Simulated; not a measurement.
How methods differ on CH5Si (SMILES C[SiH2])

CH5Si has 7 atoms, charge 0, and is taken as a doublet. SMILES: `C[SiH2]`. The coordinates come from a PBE0-D4/def2-TZVP relaxation.

```xyz
7

C    -0.1226   -0.8032    0.0952
Si    0.1762    1.0348    0.3140
H    -0.2048   -1.0549   -0.9666
H     0.6992   -1.3833    0.5195
H    -1.0471   -1.1077    0.5895
H    -0.9515    1.8464   -0.2257
H     1.4506    1.4680   -0.3260
```

Each level gives the energy change with the C1–Si2 bond stretched from 1.875 to 4.687 Å (eV). The values are calculated.

```
          level                    kind  program  value (eV)  less FCI/STO-3G  CPU time (all runs)
     UHF/STO-3G            Hartree–Fock  unnamed        3.88            -0.33                0.3 s
U-revPBE/STO-3G                     GGA  unnamed        4.64            +0.43                6.2 s
U-r2SCAN/STO-3G                meta-GGA  unnamed        4.74            +0.53                 17 s
  UBHLYP/STO-3G           global hybrid  unnamed        4.51            +0.30                6.1 s
  UHSE06/STO-3G  range-separated hybrid  unnamed        4.81            +0.60                  8 s
 RPA@PBE/STO-3G                     RPA  unnamed        4.13            -0.08                6.9 s
    UMP2/STO-3G     perturbation theory  unnamed        4.38            +0.17               0.32 s
   UCCSD/STO-3G   coupled cluster or CI  unnamed        4.20            -0.01               0.56 s
     FCI/STO-3G      exact in the basis  unnamed        4.21             0.00                 59 s
```

FCI/STO-3G is exact within its basis and frozen core, so for wave-function methods in that basis the difference is their error; functionals converge differently with the basis, so for them it is only a difference. The first shape isn't each level's own minimum. The values span 3.88 to 4.81 eV. Spin contamination of the reference (⟨S²⟩ at least 0.1 too high) touches UHF/STO-3G, U-revPBE/STO-3G, U-r2SCAN/STO-3G, UBHLYP/STO-3G, UHSE06/STO-3G, RPA@PBE/STO-3G, UMP2/STO-3G, UCCSD/STO-3G. All rows use very small basis sets, so none should be taken for the real molecule's value. In so small a basis fixed costs decide the times, and correlated methods can beat functionals. CPU times are rough (shared hosts).

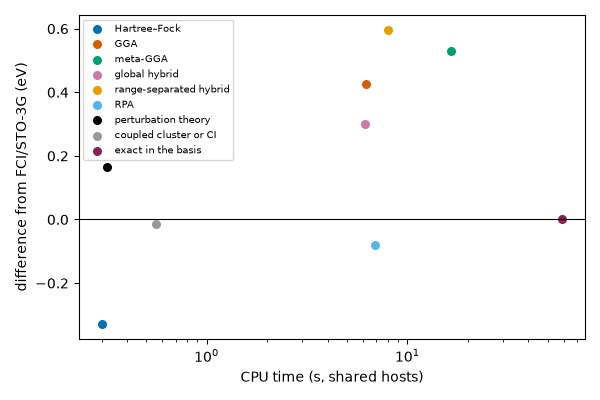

Difference from FCI/STO-3G against processor time, one point a level.

Run times: 18 timed runs behind this (inputs of 7 atoms) needed 0.14 to 36 s of wall time each (median 2.6 s), on one thread of Arm Neoverse V1. Launch command of the longest: `dft run run.yaml --threads 1 --pin off --max-ram 2610MiB --events-out events.jsonl --progress --plain --runs-dir runs`. The machines were shared, and the program was a development build.
